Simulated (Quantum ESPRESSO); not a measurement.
# Angle-resolved view of the (110) face of zinc-blende ZnS (14-atom slab), part 2 of 5

Aim: the bands that angle-resolved photoemission would see on the (110) face of zinc-blende ZnS (14-atom slab), and the vacuum level.

Quantum ESPRESSO 7.5; DFT, PBEsol, plane waves, ultrasoft GBRV pseudopotentials, scalar-relativistic.

So far: Starting point; Relaxing the atoms.

**3. Self-consistent run**

The self-consistent run comes first.

Input file scf.in:

```
&control
  calculation = 'scf'
  prefix = 'pes'
  outdir = './tmp'
  pseudo_dir = './pp'
  tprnfor = .true.
/
&system
  ibrav = 0
  nat = 14
  ntyp = 2
  ecutwfc = 40.0
  ecutrho = 200.0
  occupations = 'smearing'
  nbnd = 108
  smearing = 'fd'
  degauss = 0.00147
/
&electrons
  conv_thr = 8.4e-08
  mixing_beta = 0.3
  electron_maxstep = 120
  mixing_mode = 'local-TF'
/
ATOMIC_SPECIES
S 32.0600 s_pbesol_v1.4.uspp.F.UPF
Zn 65.3800 zn_pbesol_v1.uspp.F.UPF
CELL_PARAMETERS angstrom
 3.824740460 0.000000000 0.000000000
 0.000000000 5.409001500 0.000000000
 0.000000000 0.000000000 25.774222200
ATOMIC_POSITIONS crystal
S 0.500000000 0.245821200 0.726847860
Zn 0.000000000 0.049764400 0.706183900
Zn 0.500000000 0.479636890 0.652201710
S 1.000000000 0.734158130 0.648586580
Zn 0.000000000 0.000000000 0.574197010
S 0.500000000 0.250000000 0.574197010
Zn 0.500000000 0.500000000 0.500000000
S 1.000000000 0.750000000 0.500000000
Zn 0.000000000 0.000000000 0.425802990
S 0.500000000 0.250000000 0.425802990
Zn 0.500000000 0.479636890 0.347798290
S 1.000000000 0.734158130 0.351413420
Zn 0.000000000 0.049764400 0.293816100
S 0.500000000 0.245821200 0.273152140
K_POINTS automatic
8 6 1 0 0 0
```

Launch:

```console
OMP_NUM_THREADS=1 mpirun -n 4 pw.x -nk 4 -in scf.in > scf.out
```

The log of the run:

```text
[banner, memory and clock lines left out]
Program PWSCF v.7.5 starts

          URL

     Message from routine setup:
     using ibrav=0 with symmetry is DISCOURAGED, use correct ibrav instead

     G-vector sticks info

     bravais-lattice index     =            0
     lattice parameter (alat)  =       7.2277  a.u.
     unit-cell volume          =    3598.3321 (a.u.)^3
     number of atoms/cell      =           14
     number of atomic types    =            2
     number of electrons       =       182.00
     number of Kohn-Sham states=          108
     kinetic-energy cutoff     =      40.0000  Ry
     charge density cutoff     =     200.0000  Ry
     scf convergence threshold =      8.4E-08
     mixing beta               =       0.3000
     number of iterations used =            8  local-TF  mixing
     Exchange-correlation= SLA  PW   PSX  PSC
                           (   1   4  10   8   0   0   0)

     celldm(1)=   7.227712  celldm(2)=   0.000000  celldm(3)=   0.000000
     celldm(4)=   0.000000  celldm(5)=   0.000000  celldm(6)=   0.000000

     crystal axes: (cart. coord. in units of alat)
               a(1) = (   1.000000   0.000000   0.000000 )
               a(2) = (   0.000000   1.414214   0.000000 )
               a(3) = (   0.000000   0.000000   6.738816 )

     reciprocal axes: (cart. coord. in units 2 pi/alat)
               b(1) = (  1.000000  0.000000  0.000000 )
               b(2) = (  0.000000  0.707107  0.000000 )
               b(3) = (  0.000000  0.000000  0.148394 )

     PseudoPot. # 1 for S  read from file:
     ./pp/s_pbesol_v1.4.uspp.F.UPF
     Pseudo is Ultrasoft + core correction, Zval =  6.0
     Generated by new atomic code, or converted to UPF format
     Using radial grid of  907 points,  6 beta functions with:
                l(1) =   0
                l(2) =   0
                l(3) =   1
                l(4) =   1
                l(5) =   2
                l(6) =   2
     Q(r) pseudized with  8 coefficients,  rinner =    1.300   1.300   1.300
                                                       1.300   1.300

     PseudoPot. # 2 for Zn read from file:
     ./pp/zn_pbesol_v1.uspp.F.UPF
     Pseudo is Ultrasoft, Zval = 20.0
     Generated by new atomic code, or converted to UPF format
     Using radial grid of  943 points,  6 beta functions with:
                l(1) =   0
                l(2) =   0
                l(3) =   1
                l(4) =   1
                l(5) =   2
                l(6) =   2
     Q(r) pseudized with  8 coefficients,  rinner =    1.100   1.100   1.100
                                                       1.100   1.100

     atomic species   valence    mass     pseudopotential
     S                 6.00    32.06000     S ( 1.00)
     Zn               20.00    65.38000     Zn( 1.00)

      4 Sym. Ops. (no inversion) found

   Cartesian axes

     site n.     atom                  positions (alat units)
         1        S      tau(   1) = (   0.5000000   0.3476438   4.8980940  )
         2        Zn     tau(   2) = (   0.0000000   0.0703775   4.7588434  )
         3        Zn     tau(   3) = (   0.5000000   0.6783092   4.3950673  )
         4        S      tau(   4) = (   1.0000000   1.0382567   4.3707056  )
         5        Zn     tau(   5) = (   0.0000000   0.0000000   3.8694080  )
         6        S      tau(   6) = (   0.5000000   0.3535535   3.8694080  )
         7        Zn     tau(   7) = (   0.5000000   0.7071070   3.3694080  )
         8        S      tau(   8) = (   1.0000000   1.0606605   3.3694080  )
         9        Zn     tau(   9) = (   0.0000000   0.0000000   2.8694080  )
        10        S      tau(  10) = (   0.5000000   0.3535535   2.8694080  )
        11        Zn     tau(  11) = (   0.5000000   0.6783092   2.3437487  )
        12        S      tau(  12) = (   1.0000000   1.0382567   2.3681104  )
        13        Zn     tau(  13) = (   0.0000000   0.0703775   1.9799726  )
        14        S      tau(  14) = (   0.5000000   0.3476438   1.8407220  )

     number of k points=    20  Fermi-Dirac smearing, width (Ry)=  0.0015
                       cart. coord. in units 2pi/alat
        k(    1) = (   0.0000000   0.0000000   0.0000000), wk =   0.0416667
        k(    2) = (   0.0000000   0.1178511   0.0000000), wk =   0.0833333
        k(    3) = (   0.0000000   0.2357022   0.0000000), wk =   0.0833333
        k(    4) = (   0.0000000  -0.3535533   0.0000000), wk =   0.0416667
        k(    5) = (   0.1250000   0.0000000   0.0000000), wk =   0.0833333
        k(    6) = (   0.1250000   0.1178511   0.0000000), wk =   0.1666667
        k(    7) = (   0.1250000   0.2357022   0.0000000), wk =   0.1666667
        k(    8) = (   0.1250000  -0.3535533   0.0000000), wk =   0.0833333
        k(    9) = (   0.2500000   0.0000000   0.0000000), wk =   0.0833333
        k(   10) = (   0.2500000   0.1178511   0.0000000), wk =   0.1666667
        k(   11) = (   0.2500000   0.2357022   0.0000000), wk =   0.1666667
        k(   12) = (   0.2500000  -0.3535533   0.0000000), wk =   0.0833333
        k(   13) = (   0.3750000   0.0000000   0.0000000), wk =   0.0833333
        k(   14) = (   0.3750000   0.1178511   0.0000000), wk =   0.1666667
        k(   15) = (   0.3750000   0.2357022   0.0000000), wk =   0.1666667
        k(   16) = (   0.3750000  -0.3535533   0.0000000), wk =   0.0833333
        k(   17) = (  -0.5000000   0.0000000   0.0000000), wk =   0.0416667
        k(   18) = (  -0.5000000   0.1178511   0.0000000), wk =   0.0833333
        k(   19) = (  -0.5000000   0.2357022   0.0000000), wk =   0.0833333
        k(   20) = (  -0.5000000  -0.3535533   0.0000000), wk =   0.0416667

     Dense  grid:   171789 G-vectors     FFT dimensions: (  36,  48, 225)

     Smooth grid:   123137 G-vectors     FFT dimensions: (  30,  45, 200)

     Initial potential from superposition of free atoms

     starting charge     181.9988, renormalised to     182.0000

     negative rho (up, down):  1.238E-03 0.000E+00
     Starting wfcs are  119 randomized atomic wfcs

     per-process dynamical memory:   290.9 Mb

     Self-consistent Calculation

     iteration #  1     ecut=    40.00 Ry     beta= 0.30
     Davidson diagonalization with overlap
     ethr =  1.00E-02,  avg # of iterations =  4.9

     Threshold (ethr) on eigenvalues was too large:
     Diagonalizing with lowered threshold

     Davidson diagonalization with overlap
     ethr =  4.25E-04,  avg # of iterations =  6.2

     negative rho (up, down):  8.362E-04 0.000E+00

     total energy              =   -3397.61090744 Ry
     estimated scf accuracy    <       0.78180553 Ry

[...]
Davidson diagonalization with overlap
     ethr =  7.44E-11,  avg # of iterations =  3.7

     negative rho (up, down):  1.245E-03 0.000E+00

     End of self-consistent calculation

          k = 0.0000 0.0000 0.0000 ( 15409 PWs)   bands (ev):

  -124.1548-124.1548-124.0701-124.0701-124.0583-123.9833-123.9833 -78.5662
   -78.5662 -78.4533 -78.4533 -78.4298 -78.4298 -78.4063 -78.4062 -78.3977
   -78.3977 -78.3958 -78.3958 -78.3884 -78.3882 -78.3879 -78.3288 -78.3288
   -78.3113 -78.3113 -78.2986 -78.2986 -12.5142 -12.2683 -11.9246 -11.5785
   -11.3815 -11.2280 -11.2215  -5.9289  -5.9153  -5.9142  -5.9025  -5.8356
    -5.8084  -5.8067  -5.7684  -5.7493  -5.7479  -5.7121  -5.7036  -5.6705
    -5.6234  -5.5939  -5.5435  -5.5093  -5.4959  -5.4666  -5.4254  -5.4254
    -5.4231  -5.4019  -5.3783  -5.3599  -5.3586  -5.3551  -5.3357  -5.3179
    -5.2555  -5.2483  -5.2470  -5.1773  -5.0525  -5.0496  -4.0493  -3.8966
    -3.5538  -3.0756  -2.5626  -2.3910  -2.2375  -1.7103  -1.6079  -1.5209
    -1.3301  -1.2561  -0.8948  -0.4691  -0.3411  -0.3130   0.1609   0.3211
     0.3856   0.4462   0.5251   2.7300   3.4488   3.9082   4.2455   4.3415
     4.7563   4.8912   4.9612   5.4874   5.8981   6.1859   6.2586   6.5793
     6.6838   6.9467   6.9534   7.0765

          k = 0.0000 0.1179 0.0000 ( 15395 PWs)   bands (ev):

  -124.1548-124.1548-124.0701-124.0701-124.0583-123.9833-123.9833 -78.5662
   -78.5662 -78.4533 -78.4533 -78.4298 -78.4298 -78.4063 -78.4062 -78.3977
   -78.3977 -78.3958 -78.3958 -78.3884 -78.3882 -78.3879 -78.3288 -78.3288
   -78.3113 -78.3113 -78.2986 -78.2986 -12.4461 -12.2107 -11.8893 -11.5846
   -11.4531 -11.2810 -11.2794  -5.9308  -5.9042  -5.9037  -5.9022  -5.8149
[...]
6.8122   7.0087   7.1124   7.1770

          k = 0.0000 0.2357 0.0000 ( 15372 PWs)   bands (ev):

  -124.1548-124.1548-124.0701-124.0701-124.0583-123.9833-123.9833 -78.5662
[...]
7.0603   7.1804   7.2547   7.5265

          k = 0.0000-0.3536 0.0000 ( 15396 PWs)   bands (ev):

  -124.1548-124.1548-124.0701-124.0701-124.0583-123.9833-123.9833 -78.5662
[...]
7.0887   7.2462   7.3136   7.3262

          k = 0.1250 0.0000 0.0000 ( 15409 PWs)   bands (ev):

  -124.1548-124.1548-124.0701-124.0701-124.0583-123.9833-123.9833 -78.5662
[...]
6.3990   6.7502   6.9400   7.0258

          k = 0.1250 0.1179 0.0000 ( 15408 PWs)   bands (ev):

  -124.1548-124.1548-124.0701-124.0701-124.0583-123.9833-123.9833 -78.5662
[...]
6.5176   6.8896   6.9520   7.2309

          k = 0.1250 0.2357 0.0000 ( 15363 PWs)   bands (ev):

  -124.1548-124.1548-124.0701-124.0701-124.0583-123.9833-123.9833 -78.5662
[...]
6.8832   7.1083   7.1289   7.2744

          k = 0.1250-0.3536 0.0000 ( 15334 PWs)   bands (ev):

  -124.1548-124.1548-124.0701-124.0701-124.0583-123.9833-123.9833 -78.5662
[...]
6.9101   7.1017   7.2600   7.3997

          k = 0.2500 0.0000 0.0000 ( 15361 PWs)   bands (ev):

  -124.1548-124.1548-124.0701-124.0701-124.0583-123.9833-123.9833 -78.5662
[...]
6.5766   6.8484   6.9461   7.5436

          k = 0.2500 0.1179 0.0000 ( 15350 PWs)   bands (ev):

  -124.1548-124.1548-124.0701-124.0701-124.0583-123.9833-123.9833 -78.5662
[...]
6.7497   7.0258   7.0879   7.5187

          k = 0.2500 0.2357 0.0000 ( 15340 PWs)   bands (ev):

  -124.1548-124.1548-124.0701-124.0701-124.0583-123.9833-123.9833 -78.5662
[...]
7.1009   7.2313   7.3036   7.4176

          k = 0.2500-0.3536 0.0000 ( 15382 PWs)   bands (ev):

  -124.1548-124.1548-124.0701-124.0701-124.0583-123.9833-123.9833 -78.5662
[...]
7.3120   7.3354   7.4742   7.4911

          k = 0.3750 0.0000 0.0000 ( 15330 PWs)   bands (ev):

  -124.1548-124.1548-124.0701-124.0701-124.0583-123.9833-123.9833 -78.5662
[...]
6.8616   7.2706   7.4370   7.5354

          k = 0.3750 0.1179 0.0000 ( 15375 PWs)   bands (ev):

  -124.1548-124.1548-124.0701-124.0701-124.0583-123.9833-123.9833 -78.5662
[...]
7.1897   7.4524   7.5120   7.7047

          k = 0.3750 0.2357 0.0000 ( 15380 PWs)   bands (ev):

  -124.1548-124.1548-124.0701-124.0701-124.0583-123.9833-123.9833 -78.5662
[...]
7.3837   7.4921   7.6725   7.6979

          k = 0.3750-0.3536 0.0000 ( 15394 PWs)   bands (ev):

  -124.1548-124.1548-124.0701-124.0701-124.0583-123.9833-123.9833 -78.5662
[...]
7.2769   7.3150   7.5126   7.6105

          k =-0.5000 0.0000 0.0000 ( 15354 PWs)   bands (ev):

  -124.1548-124.1548-124.0701-124.0701-124.0583-123.9833-123.9833 -78.5662
[...]
7.1104   7.1684   7.3808   7.5328

          k =-0.5000 0.1179 0.0000 ( 15380 PWs)   bands (ev):

  -124.1548-124.1548-124.0701-124.0701-124.0583-123.9833-123.9833 -78.5662
[...]
7.1236   7.3487   7.8072   7.8869

          k =-0.5000 0.2357 0.0000 ( 15356 PWs)   bands (ev):

  -124.1548-124.1548-124.0701-124.0701-124.0583-123.9833-123.9833 -78.5662
[...]
7.1769   7.5062   7.9136   8.2580

          k =-0.5000-0.3536 0.0000 ( 15388 PWs)   bands (ev):

  -124.1548-124.1548-124.0701-124.0701-124.0583-123.9833-123.9833 -78.5662
[...]
-5.7246  -5.7103  -5.6831  -5.6627  -5.6483  -5.6413  -5.6411  -5.6174
    -5.6028  -5.4903  -5.4712  -5.4540  -5.4497  -5.3875  -5.3869  -5.3705
    -5.3517  -5.3406  -5.3346  -5.3345  -5.3202  -5.2484  -5.2451  -5.1523
    -5.1379  -5.1159  -5.0820  -5.0404  -4.9958  -4.9911  -4.7786  -4.5736
    -4.5632  -4.2004  -4.0625  -3.9196  -3.7236  -2.2316  -2.1950  -1.9572
    -1.9544  -1.6041  -1.6031  -1.2648  -1.1136  -0.7944  -0.6752  -0.6437
    -0.5327  -0.2140  -0.1458   3.7179   4.1865   4.2927   5.1084   5.2599
     5.4795   5.7350   6.0539   6.1867   6.3008   6.3269   6.7388   6.9569
     7.1585   7.5784   7.6381   7.9034

     the Fermi energy is     2.2324 ev

!    total energy              =   -3397.49351254 Ry
     estimated scf accuracy    <       0.00000006 Ry
     smearing contrib. (-TS)   =      -0.00000000 Ry
     internal energy E=F+TS    =   -3397.49351254 Ry

     The total energy is F=E-TS. E is the sum of the following terms:
     one-electron contribution =  -14537.60080562 Ry
     hartree contribution      =    7274.50535815 Ry
     xc contribution           =    -350.72701871 Ry
     ewald contribution        =    4216.32895364 Ry

     convergence has been achieved in  14 iterations

     negative rho (up, down):  1.245E-03 0.000E+00

     Forces acting on atoms (cartesian axes, Ry/au):

     atom    1 type  1   force =     0.00000000    0.00201751    0.00127996
     atom    2 type  2   force =     0.00000000    0.00119813   -0.00319543
     atom    3 type  2   force =     0.00000000    0.00725511   -0.00272326
     atom    4 type  1   force =     0.00000000   -0.00021384   -0.01016746
     atom    5 type  2   force =    -0.00000000   -0.00645459    0.00067172
     atom    6 type  1   force =     0.00000000   -0.00388776    0.00327741
     atom    7 type  2   force =     0.00000000    0.00162784    0.00000000
     atom    8 type  1   force =     0.00000000   -0.00145696    0.00000000
     atom    9 type  2   force =     0.00000000   -0.00645459   -0.00067172
     atom   10 type  1   force =     0.00000000   -0.00388776   -0.00327741
     atom   11 type  2   force =     0.00000000    0.00725511    0.00272326
     atom   12 type  1   force =     0.00000000   -0.00021384    0.01016746
     atom   13 type  2   force =    -0.00000000    0.00119813    0.00319543
     atom   14 type  1   force =     0.00000000    0.00201751   -0.00127996

     Total force =     0.022414     Total SCF correction =     0.001097

     XML data file, charge density, pseudopotentials, collected wavefunctions

                                        0.00s GPU  (     357 calls)
```

Wall time 5.2 min (4 MPI ranks of Arm Neoverse V2, shared host); 21 min of CPU time.

Numbers from this step:

```yaml
free_energy: -46225.2541 eV
fermi_energy: 2.232 eV
gap_on_the_k_mesh: 2.205 eV
```

**4. Planar potential and vacuum level**

pp.x writes the bare plus Hartree potential and average.x takes its planar mean, whose flat part in the vacuum is the vacuum level.

Input file pp.in:

```
&inputpp
  prefix = 'pes'
  outdir = './tmp'
  filplot = 'v.dat'
  plot_num = 11
/
```

Input file average.in:

```
1
v.dat
1.0
400
3
3.779
```

Launch:

```console
OMP_NUM_THREADS=1 pp.x -in pp.in > pp.out
OMP_NUM_THREADS=1 average.x < average.in > average.out
```

The log of the run:

```text
[banner, memory and clock lines left out]
Program POST-PROC v.7.5 starts

          URL

     ./tmp/pes.save/

     IMPORTANT: XC functional enforced from input :
     Exchange-correlation= PBESOL
                           (   1   4  10   8   0   0   0)
     Any further DFT definition will be discarded
     Please, verify this is what you really want

     G-vector sticks info

     negative rho (up, down):  1.245E-03 0.000E+00

     Calling punch_plot, plot_num =  11
     Writing data to file  v.dat
     Message from routine chdens:
     namelist plot not found or invalid, exiting
```

The job ended after 2.7 s (1 MPI rank).

This step gave:

| Property | Result |
| --- | --- |
| ionisation potential, upper face | 6.025 eV |
| upper vacuum level less the lowest empty level (Kohn–Sham affinity) | 3.820 eV |
| ionisation potential, lower face | 6.025 eV |

The planar mean, electrostatic potential oscillates, so the rows of the table below give means over windows of 1.93 Å about each position, cut where the curve ends. Its maxima inside the range that stand out by 2 % of the span (Å: eV): 8.2: -0.722, 10.0: 1.82, 11.9: 1.56, 13.9: 1.56, 15.8: 1.82, 17.6: -0.722. Its minima: 7.2: -6.10, 9.0: -8.24, 11.0: -7.98, 12.9: -8.03, 14.8: -7.98, 16.8: -8.24, 18.6: -6.10.

From the valence-band maximum. Planar mean, electrostatic potential against z; means over each step:

| z (Å) | planar mean, electrostatic potential (eV) |
| --- | --- |
| 0.96 | 6.03 |
| 2.90 | 6.02 |
| 4.83 | 5.93 |
| 6.76 | -0.901 |
| 8.69 | -4.02 |
| 10.62 | -2.92 |
| 12.55 | -3.07 |
| 14.48 | -3.03 |
| 16.41 | -3.15 |
| 18.34 | -2.88 |
| 20.27 | 5.28 |
| 22.20 | 6.02 |
| 24.13 | 6.03 |

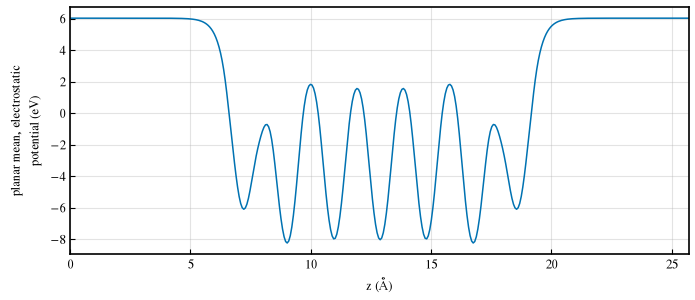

Planar mean, electrostatic potential, plotted against z.

(Continued in part 3 of 5.)

[Logs are printed without paths, hosts, clocks, repeated set-up lines and the standing remarks that a program may print on its own settings, such as how far it seeks lower states.]

[Hosts, paths, dates, database ids (printed as entryN), source tags and the programs' standing remarks are cut or masked in the printed files.]

[Maps of the electrostatic potential energy from the unnamed code leave out the sawtooth potential of an applied field or a dipole correction, so their vacuum need not be flat; work functions include it.]
